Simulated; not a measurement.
# Scatterers in a linear C chain

Which defect blocks the current most, and in which spin?

Program: an electronic-structure code. Level of theory: DFT LDA, plane waves, PAW; relaxation of a chain's period, in the first sound run; inputs show where later runs differ. Results are calculated unless marked as measured.

### Step 1. The starting structure

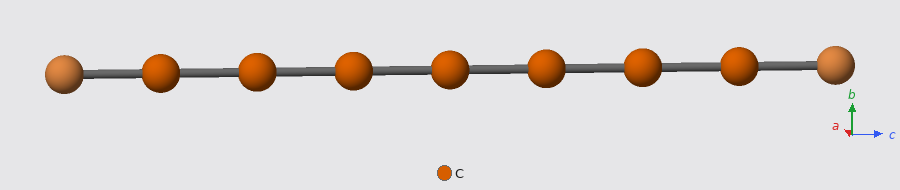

The cell as given, from the side, with the c axis across the page (carbon orange). 1×1×6 cells are drawn. Some periodic images of atoms are drawn too.

The cell holds 1 atom: 1 C. Cell: a = 7.500 Å, b = 7.500 Å, c = 1.414 Å, α = 90.0°, β = 90.0°, γ = 90.0°. Vacuum lies along a and b. The structure's axis is c.

### Step 2. Relaxing the period

Band widths follow the bond lengths, so the chain is relaxed first. The atoms and the third cell vector are free; the box across stays fixed as vacuum. Moments are seeded so that a magnetic state can form if it lies lower. A Fermi-Dirac smearing is set since the result may be a metal. The pressure printed is a third of the stress's trace over the whole box, vacuum included; only the stress along the axis is relaxed.

File input.yaml:

```yaml
crystal:
  lattice:
    - [7.5, 0.0, 0.0]
    - [0.0, 7.5, 0.0]
    - [0.0, 0.0, 1.4136]
  atoms:
    - { symbol: C, position: [0.5, 0.5, 0.0], spin: 0.3 }
magnetization:
  spin_polarized: true
kpoints:
  mp_grid: { grid: [1, 1, 57] }
scf:
  occupations: { method: fermi_dirac, width: 0.05 }
hamiltonian:
  xc: lda
relax:
  cell: { fix: [a, b, alpha, beta, gamma] }
  max_steps: 60
```

Command:

```console
dft run input.yaml --threads 4 --pin off --max-ram 8192MiB --backend cpu --events-out ev --progress --plain --runs-dir out
```

Numbers of over 12 decimals in the logs are rounded to 6 here.

Output:

```text
Engine: dft, aarch64-unknown-linux-gnu
Pseudopotentials: kind: paw
Pseudopotential: C, paw, valence charge 4, recommended cutoff 420 eV (normal), C.paw
Functional definition: SPW92
  exchange = slater_x
  correlation = pw_c
Crystal: 1 atoms, lattice volume = 79.515 Å³
Basis set: ecut = 420 eV, 1581 PW (Γ)
Bands: 7, of which v1, the nominal top of the filled ones, is band 2 counted from 1 (1 counted from 0)
Symmetry: 16 space group operations
Space group: P4/mmm (ITA 123), of the structure as read, at distance tolerance 4.3e-5 Å
Magnetic group: BNS 123.339 (UNI 999), of the structure as read, at distance tolerance 4.3e-5 Å
k-points: 29 of 57
Non-local potential: C, projectors of the file, l = 0: 2, l = 1: 2, l = 2: 1
PAW form: soft (Blöchl's): semilocal exchange-correlation on the pseudo side does not see the compensation charge
PAW frozen core: C, regenerated for the run's functional, and the local potential with it (the file was generated under x = pbe(κ = 0.804, μ = 0.219515), c = pbe(β = 0.066725))
PAW one-centre angular grid: C, 110 points (default); XC on 64 Gauss nodes
Initial density: superposition of atomic densities (neutral atoms: chi_scale 0, normalization atom)
Starting moments: Σ|m| = 0.3 μB on 1 of 1 site
Initial wavefunctions: pseudopotential atomic-orbital guess
Functional: x = slater, c = lda
SCF iter   1: F=—  HF=-241.467321 eV  |F-HF|=—  |Δ(HF+E_count)|=         —  Δρ=2.03e-2 (↑1.39e-2 ↓2.03e-2)  dr2=7.58e-1  dr2_m=2.92e-2  M=0.040 μB ∫|m|=0.042 μB  β_m=0.30  ethr=3.10e-3  ⟨swp⟩=6.2  Hψ=3231  notcnv=0
preconditioner: auto → none  [insulator: Δε(μ)=0.420 eV  Ē_g=16.344 eV  σ=0.050 eV  W_gap=0.54  n_scr=8 (ndim 8)  ℏωp=7.3 eV  f_vac=0.680  D(μ)=0.40/eV (n_scr^D=4)  ε∞_Penn≈1.2]
SCF iter   2: F=—  HF=-241.254797 eV  |F-HF|=—  |Δ(HF+E_count)|=   2.13e-1  Δρ=1.23e-2 (↑8.53e-3 ↓1.23e-2)  dr2=2.15e-1  dr2_m=1.55e-2  M=0.035 μB ∫|m|=0.037 μB  β_m=0.30  ethr=3.10e-3  ⟨swp⟩=2.8  Hψ=1192  notcnv=0  defer=30
SCF iter   3: F=—  HF=-241.186367 eV  |F-HF|=—  |Δ(HF+E_count)|=   6.84e-2  Δρ=4.55e-3 (↑4.55e-3 ↓3.76e-3)  dr2=8.25e-3  dr2_m=7.94e-3  M=0.034 μB ∫|m|=0.034 μB  β_m=0.30  ethr=3.10e-3  ⟨swp⟩=2.1  Hψ=728  notcnv=0  defer=30
SCF iter   4: F=—  HF=-241.189101 eV  |F-HF|=—  |Δ(HF+E_count)|=   2.73e-3  Δρ=2.62e-3 (↑2.16e-3 ↓2.62e-3)  dr2=5.01e-4  dr2_m=4.09e-3  M=0.032 μB ∫|m|=0.032 μB  β_m=0.30  ethr=2.06e-4  ⟨swp⟩=2.7  Hψ=700  notcnv=0  defer=42
SCF iter   5: F=—  HF=-241.190614 eV  |F-HF|=—  |Δ(HF+E_count)|=   1.51e-3  Δρ=1.77e-3 (↑1.77e-3 ↓1.75e-3)  dr2=6.25e-6  dr2_m=2.25e-3  M=0.028 μB ∫|m|=0.029 μB  β_m=0.30  ethr=1.25e-5  ⟨swp⟩=2.1  Hψ=482  notcnv=0  defer=42
SCF iter   6: F=—  HF=-241.191541 eV  |F-HF|=—  |Δ(HF+E_count)|=   9.28e-4  Δρ=1.34e-3 (↑1.32e-3 ↓1.34e-3)  dr2=6.27e-7  dr2_m=1.29e-3  M=0.025 μB ∫|m|=0.025 μB  β_m=0.30  ethr=1.56e-7  ⟨swp⟩=2.1  Hψ=537  notcnv=0  defer=40
SCF iter   7: F=—  HF=-241.192066 eV  |F-HF|=—  |Δ(HF+E_count)|=   5.24e-4  Δρ=1.03e-3 (↑1.03e-3 ↓1.03e-3)  dr2=6.25e-10  dr2_m=7.72e-4  M=0.021 μB ∫|m|=0.021 μB  β_m=0.30  ethr=2.50e-9  ⟨swp⟩=5.3  Hψ=1066  notcnv=0
Mixer restart at iter 7: flushing history
spin-set hold released at iteration 7 (site moments contracting): the magnetisation degrees of freedom join the quasi-Newton model from the next iteration; the mixer history was flushed
SCF iter   8: F=—  HF=-241.192381 eV  |F-HF|=—  |Δ(HF+E_count)|=   3.15e-4  Δρ=8.09e-4 (↑8.09e-4 ↓8.08e-4)  dr2=3.19e-10  dr2_m=4.77e-4  M=0.018 μB ∫|m|=0.018 μB  β_m=0.59  ethr=1.56e-11  ⟨swp⟩=5.0  Hψ=1026  notcnv=0
SCF iter   9: F=—  HF=-241.192921 eV  |F-HF|=—  |Δ(HF+E_count)|=   5.40e-4  Δρ=1.66e-4 (↑1.66e-4 ↓1.66e-4)  dr2=2.84e-12  dr2_m=2.00e-5  M=0.004 μB ∫|m|=0.004 μB  β_m=0.82  ethr=7.97e-12  ⟨swp⟩=5.8  Hψ=1144  notcnv=0
SCF iter  10: F=—  HF=-241.192948 eV  |F-HF|=—  |Δ(HF+E_count)|=   2.71e-5  Δρ=1.97e-5 (↑1.97e-5 ↓1.97e-5)  dr2=7.74e-13  dr2_m=2.83e-7  M=0.000 μB ∫|m|=0.000 μB  β_m=0.91  ethr=1.00e-12  ⟨swp⟩=4.8  Hψ=1008  notcnv=0
SCF iter  11: F=—  HF=-241.192948 eV  |F-HF|=—  |Δ(HF+E_count)|=   2.09e-7  Δρ=1.82e-6 (↑1.82e-6 ↓1.80e-6)  dr2=6.05e-13  dr2_m=2.38e-9  M=-0.000 μB ∫|m|=0.000 μB  β_m=0.96  ethr=1.00e-12  ⟨swp⟩=4.0  Hψ=915  notcnv=0
SCF iter  12: F=—  HF=-241.192948 eV  |F-HF|=—  |Δ(HF+E_count)|=   2.82e-9  Δρ=2.06e-7 (↑2.06e-7 ↓1.92e-7)  dr2=4.71e-13  dr2_m=2.88e-11  M=0.000 μB ∫|m|=0.000 μB  β_m=0.93  ethr=1.00e-12  ⟨swp⟩=2.6  Hψ=761  notcnv=0
SCF iter  13: F=-241.192948 eV  HF=-241.192948 eV  |F-HF|=1.42e-13  |Δ(HF+E_count)|=  4.05e-11  Δρ=2.31e-8 (↑1.36e-8 ↓2.31e-8)  dr2=2.71e-13  dr2_m=2.17e-13  M=0.000 μB ∫|m|=0.000 μB  ethr=1.00e-12  ⟨swp⟩=1.5  Hψ=617  notcnv=0
WARN: the starting moments were not kept: the SCF closed with an absolute magnetisation of 6.6e-7 μB, where they sum to 0.3 μB in size (1 site). That is at most 0.1 of that sum. Measured as dr2_m measures the in/out step, that magnetisation stands 3.2e-13 eV from none, at or under the dr2_threshold of 1.0e-7 eV: it is no larger than a step whose dr2_m would equal this threshold. The system may hold no moment; this SC [...]
SCF 1 converged in 13 iterations: F = -241.192948 eV  dr2 = 2.71e-13
  greatest PAW one-centre occupation: 0.621 electrons in one spin orbital (limit 2), on the C atom at site 0 (counted from 0), in its partial waves of l = 0
relax step   1: F+E_penalty+E_count = -241.19294804 eV  Δ(F+E_penalty+E_count) = +0.000e0 eV  max|allowed force component| = 0.000e0 eV/Å  Δτ_max = 0.0000 Å  P = -7.037 GPa  Ω = 79.515 Å³  fix = [a, b, alpha, beta, gamma]  reactions: a +0.015, b +0.015 GPa  (13 SCF iters, dr2 threshold 1.00e-7 eV, accepted)
Crystal: 1 atoms, lattice volume = 75.589 Å³
Basis set: ecut = 420 eV, 1501 PW (Γ)
Initial density: handed on by an earlier stage of this run
Starting moments: Σ|m| = 0.3 μB on 1 of 1 site; this step starts from the density that it was given
Initial wavefunctions: those handed on with the density
iter 1 solved again at ethr=1.86e-3 eV; its pass at ethr=3.10e-3 eV (dr2=7.43e-2 eV) is discarded
SCF iter   1: F=—  HF=-241.648951 eV  |F-HF|=—  |Δ(HF+E_count)|=         —  Δρ=5.09e-3 (↑4.64e-3 ↓5.09e-3)  dr2=7.54e-2  dr2_m=8.55e-5  M=0.005 μB ∫|m|=0.005 μB  β_m=0.30  ethr=1.86e-3  ⟨swp⟩=1.0  Hψ=4222  notcnv=0
preconditioner: auto → none  [insulator: Δε(μ)=0.641 eV  Ē_g=18.660 eV  σ=0.050 eV  W_gap=0.72  n_scr=8 (ndim 8)  ℏωp=8.5 eV  f_vac=0.716  D(μ)=0.52/eV (n_scr^D=4)  ε∞_Penn≈1.2]
[...]
iter 6 did not close the SCF: its close was put off for a magnetic moment that had not settled (scf_convergence_deferred on its scf_iter line)
SCF iter   6: F=-241.778466 eV  HF=-241.778466 eV  |F-HF|=4.49e-9  |Δ(HF+E_count)|=   3.60e-7  Δρ=4.23e-6 (↑2.99e-6 ↓4.23e-6)  dr2=2.83e-9  dr2_m=8.07e-9  M=0.000 μB ∫|m|=0.000 μB  β_m=0.95  ethr=3.81e-10  ⟨swp⟩=3.8  Hψ=915  notcnv=0
iter 7 did not close the SCF: its close was put off for a magnetic moment that had not settled (scf_convergence_deferred on its scf_iter line)
SCF iter   7: F=-241.778466 eV  HF=-241.778466 eV  |F-HF|=2.42e-11  |Δ(HF+E_count)|=   1.02e-8  Δρ=1.35e-7 (↑1.35e-7 ↓1.14e-7)  dr2=3.51e-11  dr2_m=4.59e-12  M=0.000 μB ∫|m|=0.000 μB  β_m=0.98  ethr=7.09e-11  ⟨swp⟩=1.3  Hψ=1121  notcnv=0
SCF iter   8: F=-241.778466 eV  HF=-241.778466 eV  |F-HF|=2.27e-13  |Δ(HF+E_count)|=  9.27e-12  Δρ=5.83e-9 (↑5.83e-9 ↓5.44e-9)  dr2=6.82e-14  dr2_m=1.13e-14  M=0.000 μB ∫|m|=0.000 μB  ethr=1.00e-12  ⟨swp⟩=1.0  Hψ=1099  notcnv=0
the starting moments were not kept: the SCF closed with an absolute magnetisation of 8.6e-8 μB, where they sum to 0.3 μB in size (1 site). That is at most 0.1 of that sum. Measured as dr2_m measures the in/out step, that magnetisation stands 4.1e-15 eV from none, at or under the dr2_threshold of 1.0e-7 eV: it is no larger than a step whose dr2_m would equal this threshold.
SCF 3 converged in 8 iterations: F = -241.778466 eV  dr2 = 6.82e-14
  greatest PAW one-centre occupation: 0.692 electrons in one spin orbital (limit 2), on the C atom at site 0 (counted from 0), in its partial waves of l = 0
relax step   3: F+E_penalty+E_count = -241.77846634 eV  Δ(F+E_penalty+E_count) = -1.628e-1 eV  max|allowed force component| = 0.000e0 eV/Å  Δτ_max = 0.0000 Å  P = +0.061 GPa  Ω = 71.712 Å³  energy of the carried Pulay correction = +3.046e-3 eV  fix = [a, b, alpha, beta, gamma]  reactions: a +0.034, b +0.034 GPa  (8 SCF iters, dr2 threshold 1.00e-7 eV, accepted)
[...]
relax step   4: F+E_penalty+E_count = -241.77846411 eV  Δ(F+E_penalty+E_count) = +2.230e-6 eV  max|allowed force component| = 0.000e0 eV/Å  Δτ_max = 0.0000 Å  P = +0.021 GPa  Ω = 71.743 Å³  energy of the carried Pulay correction = +3.034e-3 eV  fix = [a, b, alpha, beta, gamma]  reactions: a +0.034, b +0.034 GPa  (6 SCF iters, dr2 threshold 3.32e-8 eV, accepted)
Initial wavefunctions: pseudopotential atomic-orbital guess (no wavefunctions were taken with the density)
iter 1 solved again at ethr=1.02e-7 eV; its pass at ethr=3.10e-3 eV (dr2=4.08e-6 eV) is discarded
SCF iter   1: F=—  HF=-241.776717 eV  |F-HF|=—  |Δ(HF+E_count)|=         —  Δρ=8.22e-5 (↑8.22e-5 ↓8.22e-5)  dr2=1.90e-6  dr2_m=1.54e-13  M=-0.000 μB ∫|m|=0.000 μB  β_m=0.30  ethr=1.02e-7  ⟨swp⟩=3.2  Hψ=4445  notcnv=0
preconditioner: auto → none  [insulator: Δε(μ)=0.750 eV  Ē_g=19.350 eV  σ=0.050 eV  W_gap=0.75  n_scr=12 (ndim 8)  ℏωp=8.8 eV  f_vac=0.734  D(μ)=0.53/eV (n_scr^D=4)  ε∞_Penn≈1.2]
SCF iter   2: F=—  HF=-241.776718 eV  |F-HF|=—  |Δ(HF+E_count)|=   3.32e-7  Δρ=5.73e-5 (↑5.73e-5 ↓5.73e-5)  dr2=8.81e-7  dr2_m=6.18e-14  M=-0.000 μB ∫|m|=0.000 μB  β_m=0.62  ethr=4.74e-8  ⟨swp⟩=1.0  Hψ=406  notcnv=0
SCF iter   3: F=—  HF=-241.776719 eV  |F-HF|=—  |Δ(HF+E_count)|=   1.05e-6  Δρ=2.81e-6 (↑2.81e-6 ↓2.81e-6)  dr2=2.00e-9  dr2_m=1.32e-13  M=-0.000 μB ∫|m|=0.000 μB  β_m=0.64  ethr=2.20e-8  ⟨swp⟩=1.1  Hψ=422  notcnv=0
SCF iter   4: F=—  HF=-241.776719 eV  |F-HF|=—  |Δ(HF+E_count)|=   5.29e-9  Δρ=4.08e-7 (↑4.08e-7 ↓4.01e-7)  dr2=1.92e-10  dr2_m=2.00e-14  M=-0.000 μB ∫|m|=0.000 μB  β_m=0.82  ethr=5.00e-11  ⟨swp⟩=2.0  Hψ=513  notcnv=0
SCF iter   5: F=—  HF=-241.776719 eV  |F-HF|=—  |Δ(HF+E_count)|=  1.33e-11  Δρ=2.26e-7 (↑2.26e-7 ↓2.22e-7)  dr2=1.05e-10  dr2_m=3.77e-15  M=-0.000 μB ∫|m|=0.000 μB  β_m=0.70  ethr=4.79e-12  ⟨swp⟩=2.0  Hψ=525  notcnv=0
SCF iter   6: F=—  HF=-241.776719 eV  |F-HF|=—  |Δ(HF+E_count)|=  3.73e-11  Δρ=9.16e-8 (↑9.16e-8 ↓8.90e-8)  dr2=1.57e-11  dr2_m=1.64e-15  M=-0.000 μB ∫|m|=0.000 μB  β_m=0.85  ethr=2.61e-12  ⟨swp⟩=1.7  Hψ=504  notcnv=0
SCF iter   7: F=-241.776719 eV  HF=-241.776719 eV  |F-HF|=9.95e-13  |Δ(HF+E_count)|=  6.08e-12  Δρ=2.35e-8 (↑2.35e-8 ↓2.26e-8)  dr2=1.04e-12  dr2_m=2.08e-16  M=-0.000 μB ∫|m|=0.000 μB  ethr=1.00e-12  ⟨swp⟩=5.1  Hψ=1046  notcnv=0
the starting moments were not kept: the SCF closed with an absolute magnetisation of 9.1e-9 μB, where they sum to 0.3 μB in size (1 site). That is at most 0.1 of that sum. Measured as dr2_m measures the in/out step, that magnetisation stands 3.3e-17 eV from none, at or under the dr2_threshold of 1.0e-11 eV: it is no larger than a step whose dr2_m would equal this threshold.
SCF 5 converged in 7 iterations: F = -241.776719 eV  dr2 = 1.04e-12
relax step   5: F+E_penalty+E_count = -241.77671885 eV  Δ(F+E_penalty+E_count) = +1.745e-3 eV  max|allowed force component| = 0.000e0 eV/Å  Δτ_max = 0.0000 Å  P = -0.009 GPa  Ω = 71.743 Å³  fix = [a, b, alpha, beta, gamma]  reactions: a +0.010, b +0.010 GPa  stress off target by 4.52e-2 GPa on what of the cell is left free  SCF on the basis re-selected at this cell (its energy is not comparable with the rows above)  (7 SCF iters)
basis re-selected at this cell: Δ(F+E_penalty+E_count) = +1.745e-3 eV, ΔP = -0.030 GPa vs the last step (what re-selecting the basis moved, of the pressure what is left beyond the Pulay correction that the steps carried, after the strain that the cell walked since its last selection, with what the two solves' SCF thresholds leave and, on support functions, any second-order correction that the steps lacked; it is no measure of the basis error at this ecutwfc). The dense FFT grid was sized anew with the basis: this SCF ran on 54×54×9 points, the steps before it on 54×54×10, so part of this shift can come from that change (see relax.cell in the input reference). [rest of the remark cut]
SCF converged after 7 iterations
Magnetization: -0.0000 μB (2.0000 up, 2.0000 down)
Absolute magnetization: 0.0000 μB (∫|ρ↑−ρ↓|, with the PAW one-centre terms)
Spin contamination: 0.0000 ħ² per cell (⟨S²⟩ above its minimum at these occupations)
Per-site moments (μB) at R_I (Å): [(-1.7059642261392292e-9, 0.526112)]
Free energy (F): -241.776719 eV
Harris-Foulkes:  -241.776719 eV  (|F-HF|=9.95e-13)
Internal energy: -241.772773 eV  (E = F + TS)
E sigma→0 (E₀):  -241.774746 eV
Entropy (-TS):   -0.003946 eV (-3.946 meV/atom)
Fermi energy:    -4.138018 eV
--- Per-component energies (eV) ---
  E_band       = -48.871847
  E_kinetic    = 88.788846
  E_local      = -466.304329  (includes V_loc(G=0)·N_el)
  E_nonlocal   = 29.195934
  E_hartree    = 182.175571
  E_xc         = -46.028794
  E_vxc        = -57.108956  (∫ρ·V_xc dr)
  E_paw        = -92.013314  (= ΣΔE_a)
  E_vpaw       = -7.794508  (= ΣTr[D̂ρ^β])
  E_aug_tail   = 0.000010  (compensation charges beyond the density's cutoff)
  E_ewald      = 62.350472
  E_core_change = 0.062833  (= ΣΔE_core)
  E_smearing   = -0.003946  (= −TS)
  E_closure    = 0.000000  (closes the sum)
  Σ components = -241.776719   (vs F -241.776719, Δ=0.00e0)
--- Forces (eV/Å), atoms counted from 1 ---
  atom   1  C      0.00000000    -0.00000000     0.00000000
  max |Σ_I F_I| component: 1.58e-30 eV/Å
--- Stress (GPa, compression-positive) ---
        0.009557       0.000000       0.000000
        0.000000       0.009557       0.000000
        0.000000       0.000000      -0.045204
  P = ⅓ Tr σ = -0.0087 GPa (-0.087 kbar)
--- Relaxed structure (4 steps of the walk, 4 accepted, 1 SCFs on fresh bases) ---
  F+E_penalty+E_count = -241.77671885 eV   max|allowed force component| = 0.000e0 eV/Å   (the final SCF, on the basis selected at the relaxed cell)
  cell:  # Å, volume = 71.7425 Å³
    - [7.5, 0.0, 0.0]
    - [0.0, 7.5, 0.0]
    - [0.0, 0.0, 1.275422]
  atoms:
    - { symbol: C, position: [0.5, 0.5, 0.0] }
```

The job ended after 3.5 s (4 threads of Arm Neoverse V1, shared host; peak memory 0.32 GiB).

The steps of the relaxation:

```csv
step,energy less that of the first step (eV),largest force component (eV/Å),pressure (GPa),volume (Å³)
1,0.0000,0.0000,-7.04,79.52
2,-0.4227,0.0000,-4.19,75.59
3,-0.5855,0.0000,0.06,71.71
4,-0.5855,0.0000,0.02,71.74
5*,-0.5838,0.0000,-0.01,71.74
```

Relaxation steps marked * repeat the geometry before them on a plane-wave basis chosen anew for their cell, so energy and pressure can jump there.

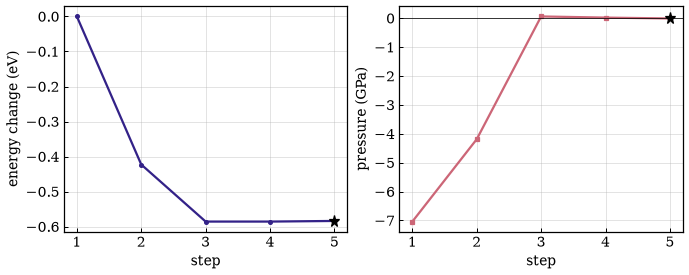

Energy and pressure along the relaxation. Stars mark steps on a basis chosen anew.

```csv
cell as run,before,after,change
c (Å),1.414,1.275,-9.8 %
```

Final coordinates:

```
C
1.0
     7.50000    0.00000    0.00000
     0.00000    7.50000    0.00000
     0.00000    0.00000    1.27542
C
1
Direct
  0.50000 0.50000 0.00000
```

This step gave:

```
energy at zero smearing    : -241.7747 eV
cell length along the wire : 1.275 Å
```

The cell's length comes to 1.275 Å with no moment.

### Step 3. The wire at its relaxed period

This step: DFT LDA, plane waves, PAW; channels and complex bands of a perfect chain.

At the relaxed period the Bloch states of the perfect chain are found at each energy: those that move forward count the open channels, and those that decay describe how a disturbance dies away inside the wire itself. An energy step of 0.035 eV is under the 0.039 eV that the program asks for its thermal average at 300 K.

File input.yaml:

```yaml
crystal:
  lattice:
    - [7.5, 0.0, 0.0]
    - [0.0, 7.5, 0.0]
    - [0.0, 0.0, 1.2754223392]
  atoms:
    - { symbol: C, position: [0.5, 0.5, 0.0] }
kpoints:
  mp_grid: { grid: [1, 1, 63] }
scf:
  occupations: { method: fermi_dirac, width: 0.05 }
hamiltonian:
  xc: lda
output:
  transmission:
    e_range: [-2, 2]
    de: 0.035
    kmesh: [1, 1]
    reduced_basis: true
    leads: [[0, 0]]
```

Output:

```text
[...]
Crystal: 1 atoms, lattice volume = 71.743 Å³
Basis set: ecut = 420 eV, 1389 PW (Γ)
Bands: 6, of which v1, the nominal top of the filled ones, is band 2 counted from 1 (1 counted from 0)
Symmetry: 16 space group operations
[...]
k-points: 32 of 63
[...]
SCF iter   1: F=—  HF=-241.775302 eV  |F-HF|=—  |Δ(HF+E_count)|=         —  Δρ=4.65e-3  dr2=5.56e-3  ethr=1.77e-3  ⟨swp⟩=5.7  Hψ=1652  notcnv=0
[...]
SCF iter   6: F=-241.777108 eV  HF=-241.777108 eV  |F-HF|=1.12e-11  |Δ(HF+E_count)|=   1.94e-9  Δρ=9.83e-8  dr2=5.80e-12  ethr=7.04e-12  ⟨swp⟩=2.9  Hψ=775  notcnv=0
SCF 1 converged in 6 iterations: F = -241.777108 eV  dr2 = 5.80e-12
[...]
transmission: 2 of 12 steps passed
transmission: 4 of 12 steps passed
[...]
transmission: 12 of 12 steps passed
SCF converged after 6 iterations
Free energy (F): -241.777108 eV
[...]
Internal energy: -241.773538 eV  (E = F + TS)
E sigma→0 (E₀):  -241.775323 eV
Entropy (-TS):   -0.003571 eV (-3.571 meV/atom)
Fermi energy:    -3.896591 eV
[...]
--- Band table (eV; the first three rows and the last of 32) ---
[...]
--- Transmission ---
  basis      : 497 plane waves across, 2 finite elements along
  points     : 1, standing for a mesh of 1 x 1
  filling    : by the input's occupations and mesh, since the crystals that have channels conduct as metals do. If one of these is a semiconductor, that mesh has misplaced its level
  energies   : 115 from -2.000000 to 1.990000 eV about the Fermi level, 0.035000 eV apart; the leads are filled to 0.000000 eV, and channels, transmission and decay are at -0.005000 eV
  crystal 0  : C1, at the sites [0, 0], period 1.2754 Å: whole cells are its period
    offset         : up to 0.0000 Å between an atom of the period and one for which it stands
    filled         : 114.2 meV over the level at which it is neutral
    channels       : 2.000000e0 a spin
    conductance    : 2.7549e14 S/m² at 300 K; may be off by some 0.0 % by where its bands' edges are placed, 0.0 % from the distance to neutral
```

It took 3.7 s on 4 threads; peak memory 0.37 GiB; 11 s of CPU time.

Numbers from this step:

```
energy at zero smearing                                  : -241.7753 eV
channels at the energy nearest the Fermi level, one spin : 2
conductance of the lead as this run defines it           : 2.000 G₀
band gap                                                 : 0 eV
```

The open channels of the lead, one spin stays at 2 for energy from -2 to 1.99 eV.

The slowest values at each energy, most degenerate partners merged, listed up to 1.5 1/Å. The Im kz of the slowest decaying states by energy, zero at the Fermi level:

```csv
energy (eV),decay 1 (Å⁻¹),decay 2 (Å⁻¹),decay 3 (Å⁻¹),decay 4 (Å⁻¹)
-2.0000,0.925,1.30,1.49,-
-1.7550,0.927,1.27,1.47,-
-1.5100,0.929,1.24,1.44,1.49
-1.2650,0.931,1.22,1.42,1.47
-0.9850,0.931,1.19,1.40,1.44
-0.7400,0.931,1.16,1.37,1.42
-0.4950,0.931,1.13,1.35,1.40
-0.2500,0.929,1.10,1.32,1.38
-0.0050,0.927,1.07,1.30,1.35
0.2400,0.925,1.04,1.28,1.33
0.4850,0.921,1.00,1.25,1.30
0.7650,0.917,0.965,1.22,1.27
1.0100,0.912,0.930,1.19,1.25
1.2550,0.893,0.907,1.17,1.22
1.5000,0.855,0.901,1.14,1.20
1.7450,0.815,0.895,1.11,1.17
```

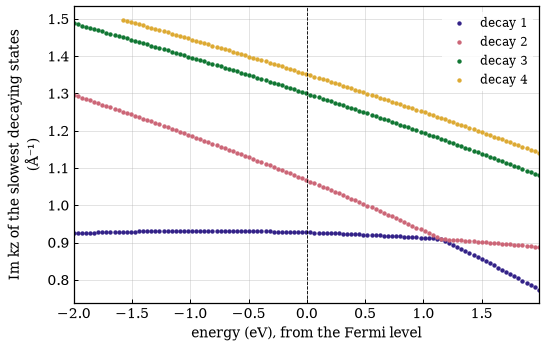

Im kz of the slowest decaying states, plotted against energy.

By hand: the program gives 2.7549 × 10^14 S/m² over the cell's cross-section of 56.25 Å² = 5.625 × 10^-19 m², so one cell conducts 1.550 × 10^-4 S. Divided by G0 = 2e²/h = 7.748 × 10^-5 S this is 2.00 G0, a resistance of 6.45 kΩ.

At the computed energy nearest the Fermi level there are 2 channels a spin, and the thermal average gives 2.00 G₀.

(Part 1 of 5 ends here.)

[Logs are printed without paths, hosts, clocks, repeated set-up lines and the standing remarks that a program may print on its own settings, such as how far it seeks lower states.]

[Hosts, paths, dates, database ids (printed as entryN), source tags and the programs' standing remarks are cut or masked in the printed files.]
